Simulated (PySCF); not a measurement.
C2H2N2, SMILES `C1=NN=C1`.

Method: B3LYP/def2-SVPD; geometry: GFN2-xTB; program: PySCF. This is a single-reference result, which may miss multireference character in this system. No frequency check shows the geometry to be a minimum.

Geometry (Å), atoms numbered from 1:

```
C1       0.7514    0.5883    0.0000
N2       0.7777   -0.6884    0.0000
N3      -0.7777   -0.6884    0.0000
C4      -0.7514    0.5883    0.0000
H5       1.5675    1.2893    0.0000
H6      -1.5675    1.2893    0.0000
```

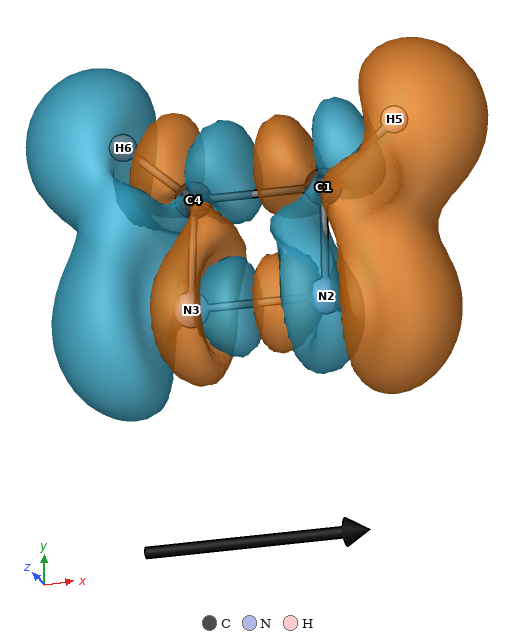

Change of the electron density in a uniform field of 0.41 V/Å along +x (arrow), surfaces at ±0.002 e/Å³ (light blue: gain, orange: loss).

Question: How large is the response?

Answer: The induced dipole is 0.77 D (along the field); α along this axis, from the fields in both directions, is 38 bohr³ (5.6 Å³).

Question: Which atoms gain and lose the most charge?

Answer: Electrons gather most on N3 (Hirshfeld charge changes by −0.019 e) and leave N2 most (+0.019 e); 0.074 electrons are displaced in all.

Run time: 8.4 s on 1 thread of AMD EPYC 9R45 96-Core Processor (Zen 5), with other jobs on the host, peak memory 0.42 GiB.
